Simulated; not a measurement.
# Ca on Pt(100): change of the work function

How does Ca on the hollow site change the work function of Pt(100) as the layer fills?

Main program and level: unnamed code; plane-wave DFT, PBE, built-in PAW.

## 1. The starting structure

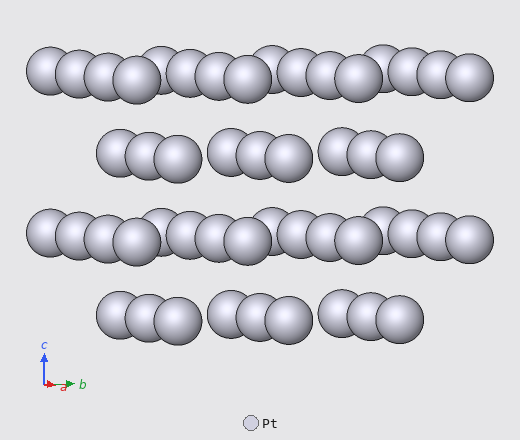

The cell as given, from the side, with the c axis up (platinum light grey). 3×3×1 cells are drawn. Some periodic images of atoms are drawn too.

The cell holds 4 atoms: 4 Pt. Its edges and angles: a = 2.772 Å, b = 2.772 Å, c = 23.880 Å, α = 90.0°, β = 90.0°, γ = 90.0°. Vacuum lies along c.

## 2. The clean slab

The bare slab comes first, as the zero from which every change is counted. The two lowest layers are held at bulk places and the upper ones relax. The dipole correction removes the false field that a one-sided slab makes across the periodic vacuum, so each face gets a flat vacuum level of its own.

The input, input.yaml:

```yaml
crystal:
  lattice:
    - [2.7718585823, 0.0, 0.0]
    - [0.0, 2.7718585823, 0.0]
    - [0.0, 0.0, 23.88]
  atoms:
    - { symbol: Pt, position: [0.5, 0.5, 0.3768844221] }
    - { symbol: Pt, position: [0.0, 0.0, 0.458961474] }
    - { symbol: Pt, position: [0.5, 0.5, 0.541038526] }
    - { symbol: Pt, position: [0.0, 0.0, 0.6231155779] }
kpoints:
  mp_grid: { grid: [12, 12, 1] }
hamiltonian:
  xc: pbe
scf:
  occupations: { method: fermi_dirac, width: 0.1 }
  convergence: { dr2_threshold: 1.0e-08 }
efield:
  axis: 3
  dipole_correction: true
  ramp_position: 0.97
  ramp_width: 0.06
relax:
  f_tol: 0.02
  max_steps: 60
  constraints: [{ sites: [0, 1] }]
output:
  write_potential: true
  write_density: true
  volumetric_format: npy
```

On the command line:

```
$ dft run input.yaml --threads 4 --pin off --max-ram 16384MiB --backend cpu --events-out ev --progress --plain --runs-dir out
```

Numbers of over 12 decimals in the logs are rounded to 6 here.

What it wrote:

```text
Engine: dft, aarch64-unknown-linux-gnu
Pseudopotentials: kind: paw
Pseudopotential: Pt, paw, valence charge 18, recommended cutoff 420 eV (normal), Pt.paw
Functional definition: PBE
  parameter kappa = 0.804
  parameter beta = 0.066725
  exchange = pbe_x(kappa = kappa, mu = beta*pi^2/3)
  correlation = pbe_c(beta = beta)
Crystal: 4 atoms, lattice volume = 183.475 Å³
Basis set: ecut = 420 eV, 3659 PW (Γ), exchange–correlation on 40×40×320 points (8 copies of the dense FFT grid, shifted against one another)
Bands: 44, of which v1, the nominal top of the filled ones, is band 36 counted from 1 (35 counted from 0)
Symmetry: 8 space group operations
k-points: 28 of 144
Non-local potential: Pt, projectors of the file, l = 0: 3, l = 1: 2, l = 2: 2, l = 3: 1
PAW form: soft (Blöchl's): semilocal exchange-correlation on the pseudo side does not see the compensation charge
PAW one-centre angular grid: Pt, 590 points (default); XC on 64 Gauss nodes
Initial density: superposition of atomic densities (neutral atoms: chi_scale 0, normalization atom), corrected by the library's trained network
Initial wavefunctions: pseudopotential atomic-orbital guess
Functional: x = pbe(κ = 0.804, μ = 0.219515), c = pbe(β = 0.066725)
SCF iter   1: F=—  HF=-50090.468609 eV  |F-HF|=—  |Δ(HF+E_count)|=         —  Δρ=8.04e-3  dr2=7.30e-1  ethr=1.77e-3  p=0.000 e·Å  D=1.04e-13 V/Å  ΔV_dip=-0.00 eV  dr2_dipole=4.98e-7  V_vac-E_F(+/−)=5.19/5.19 eV  ⟨swp⟩=8.3  Hψ=5558  notcnv=0  defer=9
efield: sawtooth ramp at fractional position 0.9700 (set: `efield.ramp_position`, or a place that a band, a saddle search or an elastic batch's reference lends), width 0.0600; the density the first Hamiltonian is built on has a dipole p = 0.000 e·Å; the dipole correction subtracts the counter field D = 1.04e-13 V/Å, which shifts the + side's vacuum level by -0.00 eV against the − side's; the planar-averaged density in the ramp window peaks in size at 3.8e-6 e/Å³
preconditioner: auto → LDOS  [metal: Δε(μ)=0.022 eV  Ē_g=7.459 eV  σ=0.100 eV  W_gap=0.05  n_scr=36 (ndim 8)  ℏωp=17.3 eV  f_vac=0.607  D(μ)=6.87/eV (n_scr^D=54)  β→1.0]
SCF iter   2: F=—  HF=-50090.449350 eV  |F-HF|=—  |Δ(HF+E_count)|=   1.93e-2  Δρ=5.49e-3  dr2=9.54e-2  ethr=1.01e-3  p=0.000 e·Å  D=3.52e-5 V/Å  ΔV_dip=-0.00 eV  dr2_dipole=5.42e-7  V_vac-E_F(+/−)=5.66/5.67 eV  ⟨swp⟩=2.4  Hψ=1628  notcnv=0  defer=30
SCF iter   3: F=—  HF=-50090.441052 eV  |F-HF|=—  |Δ(HF+E_count)|=   8.30e-3  Δρ=1.95e-3  dr2=6.90e-2  ethr=1.33e-4  p=0.000 e·Å  D=4.86e-6 V/Å  ΔV_dip=-0.00 eV  dr2_dipole=4.19e-8  V_vac-E_F(+/−)=5.55/5.55 eV  ⟨swp⟩=2.0  Hψ=1911  notcnv=0  defer=30
SCF iter   4: F=—  HF=-50090.437305 eV  |F-HF|=—  |Δ(HF+E_count)|=   3.75e-3  Δρ=6.62e-4  dr2=1.10e-3  ethr=9.58e-5  p=0.000 e·Å  D=7.91e-7 V/Å  ΔV_dip=-0.00 eV  dr2_dipole=9.87e-10  V_vac-E_F(+/−)=5.66/5.66 eV  ⟨swp⟩=1.8  Hψ=1304  notcnv=0  defer=30
SCF iter   5: F=—  HF=-50090.437564 eV  |F-HF|=—  |Δ(HF+E_count)|=   2.59e-4  Δρ=2.48e-4  dr2=1.11e-4  ethr=1.52e-6  p=0.000 e·Å  D=8.04e-7 V/Å  ΔV_dip=-0.00 eV  dr2_dipole=2.06e-10  V_vac-E_F(+/−)=5.65/5.65 eV  ⟨swp⟩=2.8  Hψ=2122  notcnv=0  defer=30
SCF iter   6: F=—  HF=-50090.437585 eV  |F-HF|=—  |Δ(HF+E_count)|=   2.10e-5  Δρ=5.85e-5  dr2=1.53e-5  ethr=1.55e-7  p=-0.000 e·Å  D=-4.66e-8 V/Å  ΔV_dip=0.00 eV  dr2_dipole=3.65e-11  V_vac-E_F(+/−)=5.64/5.64 eV  ⟨swp⟩=2.1  Hψ=1826  notcnv=0  defer=30
SCF iter   7: F=—  HF=-50090.437618 eV  |F-HF|=—  |Δ(HF+E_count)|=   3.29e-5  Δρ=2.04e-5  dr2=1.14e-6  ethr=2.12e-8  p=-0.000 e·Å  D=-2.75e-7 V/Å  ΔV_dip=0.00 eV  dr2_dipole=4.48e-11  V_vac-E_F(+/−)=5.64/5.64 eV  ⟨swp⟩=2.4  Hψ=1865  notcnv=0  defer=30
SCF iter   8: F=—  HF=-50090.437617 eV  |F-HF|=—  |Δ(HF+E_count)|=   3.51e-7  Δρ=8.31e-6  dr2=3.10e-7  ethr=1.58e-9  p=0.000 e·Å  D=1.15e-8 V/Å  ΔV_dip=-0.00 eV  dr2_dipole=3.40e-13  V_vac-E_F(+/−)=5.64/5.64 eV  ⟨swp⟩=3.0  Hψ=2289  notcnv=0  defer=28
SCF iter   9: F=—  HF=-50090.437617 eV  |F-HF|=—  |Δ(HF+E_count)|=   1.59e-8  Δρ=1.88e-6  dr2=2.07e-8  ethr=4.31e-10  p=-0.000 e·Å  D=-4.95e-8 V/Å  ΔV_dip=0.00 eV  dr2_dipole=8.36e-13  V_vac-E_F(+/−)=5.64/5.64 eV  ⟨swp⟩=2.0  Hψ=1753  notcnv=0  defer=28
SCF iter  10: F=-50090.437617 eV  HF=-50090.437617 eV  |F-HF|=2.95e-9  |Δ(HF+E_count)|=   8.65e-9  Δρ=3.44e-7  dr2=2.97e-10  ethr=1.39e-11  p=-0.000 e·Å  D=-1.37e-8 V/Å  ΔV_dip=0.00 eV  dr2_dipole=1.95e-14  V_vac-E_F(+/−)=5.64/5.64 eV  ⟨swp⟩=10.2  Hψ=8684  notcnv=0
SCF 1 converged in 10 iterations: F = -50090.437617 eV  dr2 = 2.97e-10
  greatest PAW one-centre occupation: 1.000 electrons in one spin orbital (limit 2), on the Pt atom at site 2 (counted from 0), in its partial waves of l = 0
relax step   1: F+E_penalty+E_count = -50090.43761743 eV  Δ(F+E_penalty+E_count) = +0.000e0 eV  max|allowed force component| = 2.113e-1 eV/Å  Δτ_max = 0.0000 Å  (10 SCF iters, accepted)
Initial density: handed on by an earlier stage of this run
Initial wavefunctions: those handed on with the density
iter 1 solved again at ethr=1.68e-4 eV; its pass at ethr=3.10e-3 eV (dr2=1.21e-1 eV) is discarded
SCF iter   1: F=—  HF=-50090.448860 eV  |F-HF|=—  |Δ(HF+E_count)|=         —  Δρ=7.20e-3  dr2=1.44e-1  ethr=1.68e-4  p=0.000 e·Å  D=1.20e-7 V/Å  ΔV_dip=-0.00 eV  dr2_dipole=2.86e-2  V_vac-E_F(+/−)=5.68/5.68 eV  ⟨swp⟩=2.0  Hψ=4900  notcnv=0  defer=32
efield: sawtooth ramp at fractional position 0.9700 (set: `efield.ramp_position`, or a place that a band, a saddle search or an elastic batch's reference lends), width 0.0600; the density the first Hamiltonian is built on has a dipole p = 0.000 e·Å; the dipole correction subtracts the counter field D = 1.20e-7 V/Å, which shifts the + side's vacuum level by -0.00 eV against the − side's; the planar-averaged density in the ramp window peaks in size at 7.2e-7 e/Å³
eigensolver tolerance schedule calibrated: the retry pair's looser diagonalisation under-reported the residual by θ = 0.16 (0.12/decade); ethr = c·dr2/N_el runs at the constant in force after the calibration composes with the one it found (an armed cap, an earlier calibration), c = 6.5e-2
preconditioner: auto → LDOS  [metal: Δε(μ)=0.007 eV  Ē_g=7.403 eV  σ=0.100 eV  W_gap=0.02  n_scr=36 (ndim 8)  ℏωp=17.3 eV  f_vac=0.602  D(μ)=7.40/eV (n_scr^D=64)  β→1.0]
SCF iter   2: F=—  HF=-50090.446785 eV  |F-HF|=—  |Δ(HF+E_count)|=   2.08e-3  Δρ=3.16e-3  dr2=5.27e-2  ethr=1.30e-4  p=0.004 e·Å  D=4.28e-3 V/Å  ΔV_dip=-0.10 eV  dr2_dipole=1.12e-2  V_vac-E_F(+/−)=5.57/5.67 eV  ⟨swp⟩=2.0  Hψ=2079  notcnv=0  defer=32
[...]
SCF iter   4: F=—  HF=-50090.445360 eV  |F-HF|=—  |Δ(HF+E_count)|=   1.13e-3  Δρ=1.63e-4  dr2=6.22e-5  ethr=9.24e-6  p=-0.000 e·Å  D=-5.09e-5 V/Å  ΔV_dip=0.00 eV  dr2_dipole=3.74e-6  V_vac-E_F(+/−)=5.65/5.65 eV  ⟨swp⟩=2.0  Hψ=1819  notcnv=0  defer=33
SCF iter   5: F=—  HF=-50090.445347 eV  |F-HF|=—  |Δ(HF+E_count)|=   1.34e-5  Δρ=5.80e-5  dr2=2.88e-5  ethr=8.64e-8  p=-0.000 e·Å  D=-5.54e-5 V/Å  ΔV_dip=0.00 eV  dr2_dipole=1.59e-7  V_vac-E_F(+/−)=5.65/5.65 eV  ⟨swp⟩=3.0  Hψ=2355  notcnv=0  defer=33
SCF iter   6: F=—  HF=-50090.445345 eV  |F-HF|=—  |Δ(HF+E_count)|=   1.47e-6  Δρ=2.93e-5  dr2=1.00e-5  ethr=4.00e-8  p=-0.000 e·Å  D=-9.50e-5 V/Å  ΔV_dip=0.00 eV  dr2_dipole=4.91e-10  V_vac-E_F(+/−)=5.65/5.65 eV  ⟨swp⟩=1.0  Hψ=1199  notcnv=0  defer=33
SCF iter   7: F=—  HF=-50090.445347 eV  |F-HF|=—  |Δ(HF+E_count)|=   1.27e-6  Δρ=1.44e-5  dr2=1.38e-6  ethr=1.39e-8  p=-0.000 e·Å  D=-1.18e-4 V/Å  ΔV_dip=0.00 eV  dr2_dipole=5.17e-9  V_vac-E_F(+/−)=5.65/5.65 eV  ⟨swp⟩=1.1  Hψ=1219  notcnv=0  defer=33
SCF iter   8: F=—  HF=-50090.445344 eV  |F-HF|=—  |Δ(HF+E_count)|=   2.61e-6  Δρ=5.00e-6  dr2=9.97e-8  ethr=1.91e-9  p=-0.000 e·Å  D=-1.35e-4 V/Å  ΔV_dip=0.00 eV  dr2_dipole=3.09e-10  V_vac-E_F(+/−)=5.65/5.65 eV  ⟨swp⟩=2.0  Hψ=1450  notcnv=0  defer=33
SCF iter   9: F=—  HF=-50090.445344 eV  |F-HF|=—  |Δ(HF+E_count)|=   1.17e-7  Δρ=1.59e-6  dr2=1.06e-8  ethr=1.38e-10  p=-0.000 e·Å  D=-1.32e-4 V/Å  ΔV_dip=0.00 eV  dr2_dipole=1.58e-10  V_vac-E_F(+/−)=5.65/5.65 eV  ⟨swp⟩=2.1  Hψ=1693  notcnv=0  defer=33
SCF iter  10: F=-50090.445344 eV  HF=-50090.445344 eV  |F-HF|=4.86e-9  |Δ(HF+E_count)|=   2.57e-8  Δρ=6.75e-7  dr2=2.60e-9  ethr=1.39e-11  p=-0.000 e·Å  D=-1.31e-4 V/Å  ΔV_dip=0.00 eV  dr2_dipole=4.40e-11  V_vac-E_F(+/−)=5.65/5.65 eV  ⟨swp⟩=9.2  Hψ=7976  notcnv=0
SCF 3 converged in 10 iterations: F = -50090.445344 eV  dr2 = 2.60e-9
relax step   3: F+E_penalty+E_count = -50090.44534417 eV  Δ(F+E_penalty+E_count) = -7.708e-3 eV  max|allowed force component| = 2.648e-2 eV/Å  Δτ_max = 0.0673 Å  (10 SCF iters, accepted)
SCF iter   1: F=—  HF=-50090.445443 eV  |F-HF|=—  |Δ(HF+E_count)|=         —  Δρ=3.18e-4  dr2=1.94e-4  ethr=7.05e-6  p=-0.000 e·Å  D=-1.31e-4 V/Å  ΔV_dip=0.00 eV  dr2_dipole=2.64e-5  V_vac-E_F(+/−)=5.66/5.65 eV  ⟨swp⟩=2.1  Hψ=2394  notcnv=0  defer=32
efield: sawtooth ramp at fractional position 0.9700 (set: `efield.ramp_position`, or a place that a band, a saddle search or an elastic batch's reference lends), width 0.0600; the density the first Hamiltonian is built on has a dipole p = -0.000 e·Å; the dipole correction subtracts the counter field D = -1.31e-4 V/Å, which shifts the + side's vacuum level by +0.00 eV against the − side's; the planar-averaged density in the ramp window peaks in size at 4.8e-7 e/Å³
preconditioner: auto → LDOS  [metal: Δε(μ)=0.022 eV  Ē_g=7.459 eV  σ=0.100 eV  W_gap=0.06  n_scr=36 (ndim 8)  ℏωp=17.3 eV  f_vac=0.605  D(μ)=7.26/eV (n_scr^D=64)  β→1.0]
SCF iter   2: F=—  HF=-50090.445427 eV  |F-HF|=—  |Δ(HF+E_count)|=   1.63e-5  Δρ=1.34e-4  dr2=8.54e-5  ethr=2.70e-7  p=0.000 e·Å  D=5.04e-5 V/Å  ΔV_dip=-0.00 eV  dr2_dipole=1.99e-5  V_vac-E_F(+/−)=5.65/5.65 eV  ⟨swp⟩=2.9  Hψ=2553  notcnv=0  defer=32
SCF iter   3: F=—  HF=-50090.445418 eV  |F-HF|=—  |Δ(HF+E_count)|=   8.29e-6  Δρ=4.28e-5  dr2=1.09e-5  ethr=1.19e-7  p=-0.000 e·Å  D=-1.63e-4 V/Å  ΔV_dip=0.00 eV  dr2_dipole=2.88e-7  V_vac-E_F(+/−)=5.66/5.65 eV  ⟨swp⟩=2.0  Hψ=1825  notcnv=0  defer=32
SCF iter   4: F=—  HF=-50090.445408 eV  |F-HF|=—  |Δ(HF+E_count)|=   1.03e-5  Δρ=1.49e-5  dr2=5.95e-7  ethr=1.51e-8  p=-0.000 e·Å  D=-1.36e-4 V/Å  ΔV_dip=0.00 eV  dr2_dipole=3.89e-9  V_vac-E_F(+/−)=5.66/5.65 eV  ⟨swp⟩=2.0  Hψ=1747  notcnv=0  defer=32
SCF iter   5: F=—  HF=-50090.445412 eV  |F-HF|=—  |Δ(HF+E_count)|=   4.32e-6  Δρ=5.87e-6  dr2=3.03e-7  ethr=8.26e-10  p=-0.000 e·Å  D=-1.31e-4 V/Å  ΔV_dip=0.00 eV  dr2_dipole=1.46e-9  V_vac-E_F(+/−)=5.66/5.65 eV  ⟨swp⟩=2.9  Hψ=2115  notcnv=0  defer=32
SCF iter   6: F=—  HF=-50090.445412 eV  |F-HF|=—  |Δ(HF+E_count)|=   4.16e-8  Δρ=3.53e-6  dr2=1.11e-7  ethr=4.21e-10  p=-0.000 e·Å  D=-1.33e-4 V/Å  ΔV_dip=0.00 eV  dr2_dipole=8.06e-10  V_vac-E_F(+/−)=5.66/5.65 eV  ⟨swp⟩=1.0  Hψ=1200  notcnv=0  defer=32
SCF iter   7: F=-50090.445413 eV  HF=-50090.445413 eV  |F-HF|=8.38e-9  |Δ(HF+E_count)|=   3.68e-8  Δρ=1.35e-6  dr2=8.39e-9  ethr=1.39e-11  p=-0.000 e·Å  D=-1.32e-4 V/Å  ΔV_dip=0.00 eV  dr2_dipole=2.29e-12  V_vac-E_F(+/−)=5.66/5.65 eV  ⟨swp⟩=8.9  Hψ=8785  notcnv=0
SCF 4 converged in 7 iterations: F = -50090.445413 eV  dr2 = 8.39e-9
relax step   4: F+E_penalty+E_count = -50090.44541254 eV  Δ(F+E_penalty+E_count) = -6.837e-5 eV  max|allowed force component| = 8.251e-4 eV/Å  Δτ_max = 0.0046 Å  (7 SCF iters, accepted)
NSCF: frozen V_eff on 28 k-points
the band table was solved once a step of the walk had ended and its energy, with any forces and stress, was formed, with the checks that follow a solve (6539 applications of the Hamiltonian). They found nothing against the state; the energy, forces and stress were not computed again (output.eigenvalues in the input reference)
WARN: The output density's exchange-correlation potential varies sharply where the density is thin. Do not read a vacuum level from v_tot or v_xc, or from such a field of the output density. On a cell that repeats whose density bears no net charge and no dipole along the vacuum's axis use v_es (v_loc + v_h of the components); under efield.dipole_correction with no amplitude use v_es + v_field, which holds any externa [...]
SCF converged after 7 iterations
Free energy (F): -50090.445413 eV
Harris-Foulkes:  -50090.445413 eV  (|F-HF|=8.38e-9)
Internal energy: -50090.216692 eV  (E = F + TS)
E sigma→0 (E₀):  -50090.331052 eV
Entropy (-TS):   -0.228721 eV (-57.180 meV/atom)
Fermi energy:    3.855133 eV
Dipole field:    D = -0.000130 V/Å  (p = -0.000132 e·Å, saw-weighted, corrected)
Work function:   Φ+ = 5.6553 eV   Φ− = 5.6522 eV
Levels:          The Fermi level and band energies are counted from a zero that moves with the ramp; work functions are not
--- Per-component energies (eV) ---
  E_band       = -1889.403346
  E_kinetic    = 2546.711663
  E_local      = -116444.306391  (includes V_loc(G=0)·N_el)
  E_nonlocal   = 801.046176
  E_hartree    = 56784.297645
  E_xc         = -1043.845395
  E_vxc        = -1206.741735  (∫ρ·V_xc dr)
  E_paw        = -37816.425362  (= ΣΔE_a)
  E_vpaw       = -1154.697667  (= ΣTr[D̂ρ^β])
  E_aug_tail   = 0.000804  (compensation charges beyond the density's cutoff)
  E_efield     = 0.000000  (sawtooth field / dipole correction)
  E_vefield    = 0.000242  (∫n·V_field dr)
  E_ewald      = 45082.304169
  E_smearing   = -0.228721  (= −TS)
  E_closure    = 0.000000  (closes the sum)
  Σ components = -50090.445413   (vs F -50090.445413, Δ=0.00e0)
--- Forces (eV/Å), atoms counted from 1 ---
  atom   1  Pt     0.00000000     0.00000000    -0.09145898
  atom   2  Pt     0.00000000     0.00000000     0.09063166
  atom   3  Pt     0.00000000     0.00000000     0.00002562
  atom   4  Pt    -0.00000000     0.00000000     0.00082508
  max |Σ_I F_I| component: 2.34e-5 eV/Å
--- Band table (eV; the first three rows and the last of 28) ---
  k-point 0: bands = [... 32 lower, 3.1245, 3.2159, 3.2159, 3.8341, 4.0018, 4.1157, 4.1157, 4.1269, ... 4 higher]
  k-point 1: bands = [... 32 lower, 2.7441, 2.7810, 3.4747, 3.5937, 3.6566, 3.8896, 4.1778, 4.7078, ... 4 higher]
  k-point 2: bands = [... 32 lower, 2.4631, 2.4811, 3.4027, 3.4128, 3.4257, 3.8354, 4.1687, 5.6199, ... 4 higher]
  k-point 27: bands = [... 32 lower, 4.3781, 4.3925, 4.9579, 4.9788, 7.2040, 7.2040, 9.9928, 9.9928, ... 4 higher]
--- Relaxed structure (4 steps of the walk, 4 accepted, 0 SCFs on fresh bases) ---
  F+E_penalty+E_count = -50090.44541254 eV   max|allowed force component| = 8.251e-4 eV/Å
  atoms:
    - { symbol: Pt, position: [0.5, 0.5, 0.3768844221] }
    - { symbol: Pt, position: [0.0, 0.0, 0.458961474] }
    - { symbol: Pt, position: [0.5, 0.5, 0.542925] }
    - { symbol: Pt, position: [0, 0.0, 0.625565] }
```

Wall time 19 s (4 threads of Arm Neoverse V2, shared host); peak memory 0.54 GiB.

Step by step:

```csv
step,energy less that of the first step (eV),largest force component (eV/Å)
1,0.0000,0.2113
2,0.0000,0.1645
3,-0.0077,0.0265
4,-0.0078,0.0008
```

The run keeps the 8 symmetry operations that it works with, so distortions that break them were not tested.

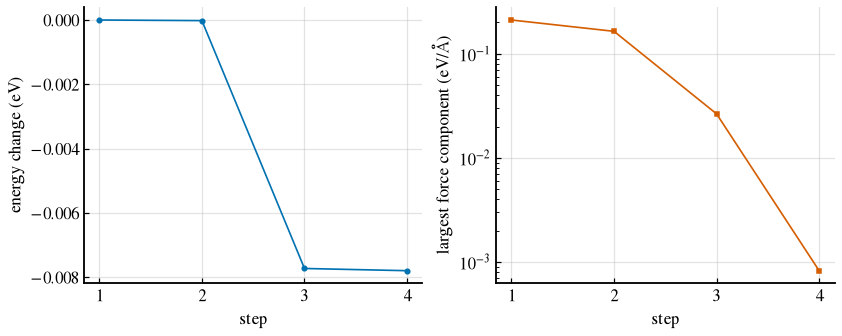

Energy and largest force along the relaxation.

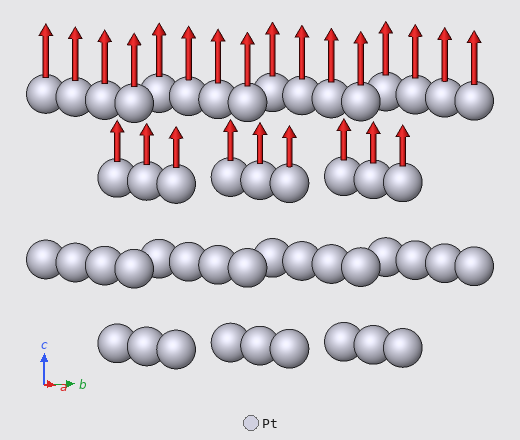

Displacements in the relaxation, exaggerated; the longest in the cell stands for 0.06 Å. 3×3×1 cells are drawn. Some periodic images of atoms are drawn too.

The atoms that moved most (Å):

```csv
atom,dx,dy,dz,length
Pt4,0.000,0.000,0.058,0.058
Pt3,0.000,0.000,0.045,0.045
```

Numbers from this step:

```
energy at zero smearing   : -50090.3311 eV
work function, upper face : 5.655 eV
dipole along the normal   : -1.32e-4 e·Å
```

Running mean over 1.96 Å of the planar mean; the ramp of the sawtooth is left out. Table of electron's electrostatic potential energy less the Fermi level by z:

```csv
z (Å),electron's electrostatic potential energy less the Fermi level (eV)
3,5.65
4,5.65
5,5.65
6,5.61
7,4.96
8,-3.03
9,-11.3
10,-12.0
11,-12.1
12,-11.7
13,-12.1
14,-11.8
15,-11.1
16,-2.23
17,5.07
18,5.62
19,5.65
20,5.66
```

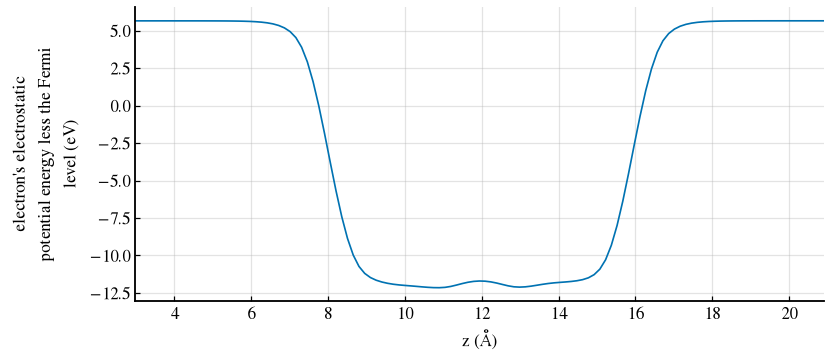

Electron's electrostatic potential energy less the Fermi level against z.

The relaxation took 4 steps and lowered the energy by 0.0078 eV; the largest force on the free atoms ends at 8.2e-4 eV/Å.

The work function of the upper face is 5.66 eV.

(Part 1 of 4 ends here.)

[Logs are printed without paths, hosts, clocks, repeated set-up lines and the standing remarks that a program may print on its own settings, such as how far it seeks lower states.]

[Hosts, paths, dates, database ids (printed as entryN), source tags and the programs' standing remarks are cut or masked in the printed files.]

[Maps of the electrostatic potential energy from the program leave out the sawtooth potential of an applied field or a dipole correction, so their vacuum need not be flat; planar profiles and work functions include it.]
